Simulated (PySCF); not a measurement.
## Electronic structure of C$_{4}$H$_{7}$N$_{3}$OSi (SMILES N[SiH2]n1cnc(C=O)c1) in real space

```xyz
16

N    -2.9593    0.0942    0.2902
Si   -1.7378   -1.1037    0.2043
N    -0.2478   -0.1665    0.2860
C    -0.0523    1.0544    0.8721
N     1.1740    1.4561    0.8219
C     1.8628    0.4574    0.1741
C     3.2860    0.5411   -0.0737
O     3.9497   -0.3001   -0.6330
C     0.9782   -0.5467   -0.1536
H    -3.9179   -0.1899    0.4021
H    -2.9052    0.9200   -0.2856
H    -1.6067   -1.8879   -1.0260
H    -1.8511   -1.9206    1.4075
H    -0.8580    1.5988    1.3208
H     3.7339    1.4770    0.3088
H     1.1440   -1.4746   -0.6599
```

Geometry: GFN2-xTB.

Computed with B3LYP/def2-SVPD, SCF density, gas phase (PySCF).

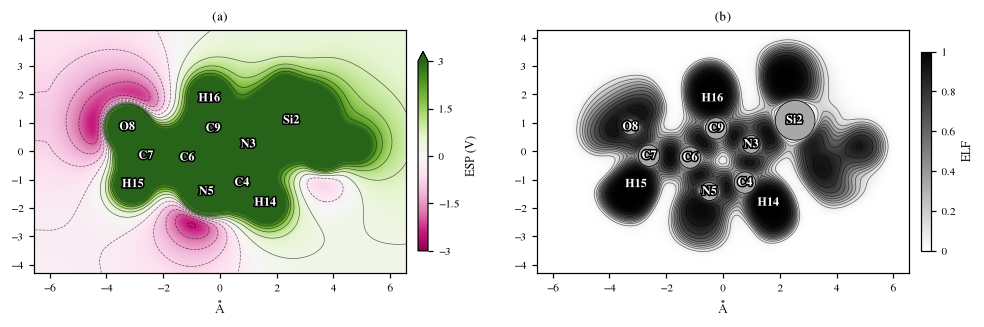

Figure 1. (a) molecular electrostatic potential; (b) ELF on the plane of atoms C6, C7 and O8. Grey discs cover the atomic cores in the ELF map.

Question: What does the map show?

Answer: Atoms in the plane: Si, N, C, O and H.
C–O (1.21 Å): the ELF peaks at about 0.85 between the atoms; a short, multiple covalent bond.
C–N (1.29 Å): the ELF peaks at about 0.90 between the atoms: a covalent bond.
C–C (1.38 Å): the ELF peaks at about 0.95 between the atoms; a covalent bond.
C–N (1.36 Å): the ELF peaks at about 0.90 between the atoms; localised, covalent bonding.
C–C (1.45 Å): the ELF peaks at about 0.95 between the atoms (a covalent bond).
The ELF also peaks beside N5, N1 and O8, away from the bonds: lone-pair regions.
In this plane, outside the dense part of the molecule, the potential is most negative (−2.5 V) near N5.

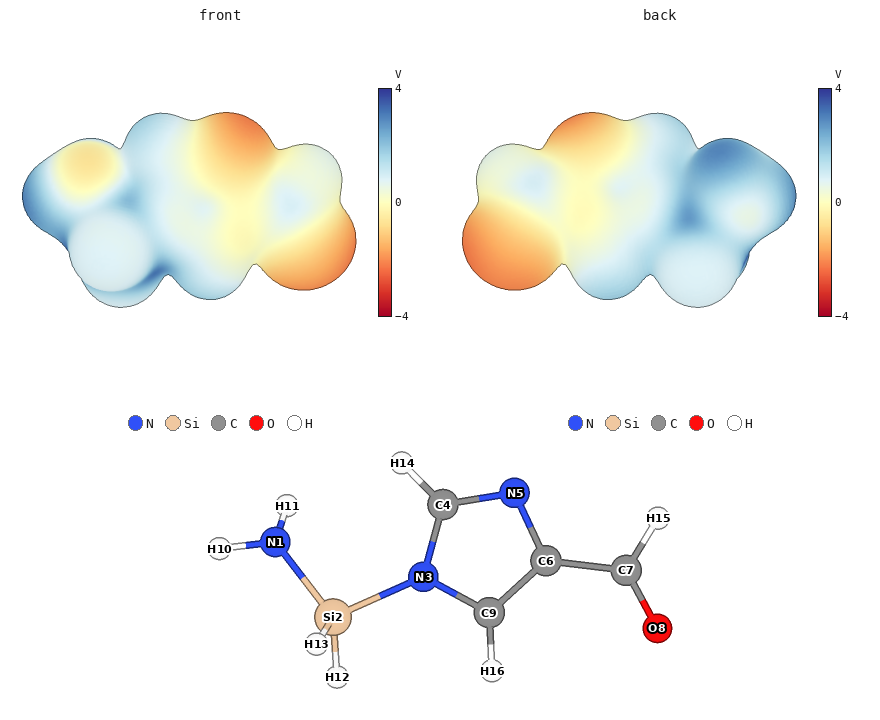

Figure 2. The electrostatic potential painted on the density surface at 0.004 e/bohr³, seen from the front and from behind; red is negative and blue positive. The bare structure is drawn below in the same view.

Question: Describe the electrostatic potential map.

Answer: The most negative region (about −2.2 V) lies over O8, the most positive (about +3.3 V) over Si2. O8 is a likely acceptor of a hydrogen bond.

Question: What dipole moment does the calculation give?

Answer: Its dipole moment is 6.94 D.

Run time: the TDDFT B3LYP/def2-SVPD run behind this (16 atoms in its input) needed 1.9 min (wall time) on one thread of Arm Neoverse N1, with a peak memory of 0.98 GiB. The host was shared with other jobs, which can slow a run.
